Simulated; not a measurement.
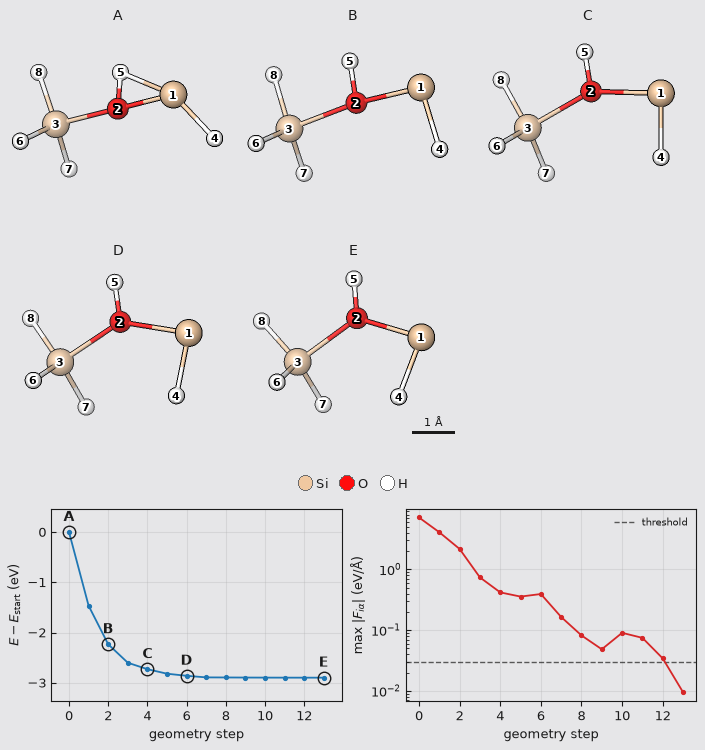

Frames of a relaxation of Si2H5O (charge +1), marked on the history of the run. Style: ball-and-stick. Shown at a tilt.

Computed with an electronic-structure code, RKS PBE-D4/def2-SVP. (force threshold 0.03 eV/Å; at most 250 steps)

**Describe the path.**

The atom that moves furthest after the best rigid fit is H4 (1.36 Å). Largest moves by element: H 1.36 Å, O 0.67 Å, Si 0.36 Å. Some distances before and after: Si1–H5 1.754 → 2.440 Å, Si1–O2 1.542 → 1.853 Å, O2–Si3 1.725 → 1.849 Å, Si1–H4 1.470 → 1.543 Å. Bond angles that change, for instance: Si1–O2–Si3 179.4° → 129.4°, O2–Si1–H4 118.7° → 87.4°, Si1–O2–H5 85.4° → 115.2°. The energy falls by 2.898 eV in 13 geometry steps. The largest force component goes from 7.1 to 0.0095 eV/Å. From step 0 to 2: Si and H atoms move most (0.36 Å), energy −2.234 eV. From step 2 to 4: H4 moves most (0.38 Å), energy −0.495 eV. From step 4 to 6: H4 moves most (0.39 Å), energy −0.132 eV. From step 6 to 13: H4 moves most (0.30 Å), energy −0.037 eV.

| step | E − E(0), eV | largest force component, eV/Å |
| --- | --- | --- |
| 0 | 0.0000 | 7.1437 |
| 1 | -1.4661 | 4.0815 |
| 2 | -2.2335 | 2.1661 |
| 3 | -2.6005 | 0.7369 |
| 4 | -2.7290 | 0.4178 |
| 5 | -2.8189 | 0.3563 |
| 6 | -2.8607 | 0.3926 |
| 7 | -2.8922 | 0.1644 |
| 8 | -2.8938 | 0.0817 |
| 9 | -2.8955 | 0.0483 |
| 10 | -2.8966 | 0.0902 |
| 11 | -2.8974 | 0.0745 |
| 12 | -2.8977 | 0.0342 |
| 13 | -2.8979 | 0.0095 |

The run behind this (8 atoms in its input) took 16 s of wall time on 2 threads of Arm Neoverse V1. Launch command: `dft run in.yaml --threads 2 --pin off --events-out ev --progress --plain --max-ram 4352MiB`. The host was shared, so the time is rough. The program was a development build.
